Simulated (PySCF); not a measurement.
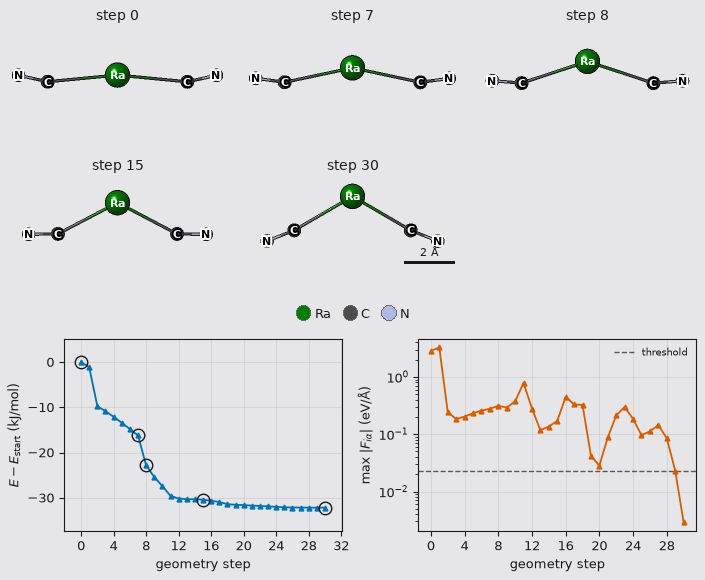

Frames of a relaxation of RaC2N2, marked on the history of the run. A ball-and-stick model, seen at a tilt.

The start is a saddle point found before, displaced along its imaginary mode.

The calculation used RKS TPSS, Ra CRENBL with ECP78, C def2-SVP, N def2-SVP; non-relativistic Hamiltonian with scalar-relativistic core potentials; density fitting (PySCF). Settings: symmetry kept (C2v).

**What happens along the run?**

Over 30 geometry steps the energy falls by 32.2 kJ/mol. Largest force component: 2.9 eV/Å at the start, 0.0029 eV/Å at the end. The atom that moves furthest after the best rigid fit is the Ra atom (1.18 Å). Largest moves by element: Ra 1.18 Å, N 0.85 Å, C 0.47 Å. Near-neighbour distances that change, for instance: C–Ra 2.837 → 2.739 Å, C–N 1.210 → 1.179 Å. Bond angles that change, for instance: C–Ra–C 168.9° → 118.7°, Ra–C–N 161.8° → 171.1°. The run took 91 s on 2 threads of Arm Neoverse V1, on a shared host, peak memory 0.75 GiB. From step 0 to 7: the Ra atom moves most (0.30 Å), energy −16.2 kJ/mol. From step 7 to 8: the Ra atom moves most (0.26 Å), energy −6.62 kJ/mol. From step 8 to 15: the Ra atom moves most (0.36 Å), energy −7.58 kJ/mol. From step 15 to 30: N atoms move most (0.31 Å), energy −1.76 kJ/mol.

```csv
step,"E − E(0), kJ/mol","largest force component, eV/Å"
0,0.00,2.8624
1,-1.19,3.2617
2,-9.74,0.2449
3,-10.88,0.1839
4,-12.10,0.2028
5,-13.42,0.2320
6,-14.82,0.2586
7,-16.23,0.2779
8,-22.86,0.3141
9,-25.41,0.2912
10,-27.44,0.3744
11,-29.59,0.7854
12,-30.17,0.2799
13,-30.31,0.1175
14,-30.34,0.1362
15,-30.44,0.1700
16,-30.67,0.4477
17,-30.93,0.3311
18,-31.42,0.3244
19,-31.56,0.0420
21,-31.73,0.0882
22,-31.82,0.2122
23,-31.89,0.2990
24,-32.01,0.1847
25,-32.11,0.0961
26,-32.16,0.1124
27,-32.17,0.1438
28,-32.18,0.0853
29,-32.19,0.0232
30,-32.19,0.0029
```
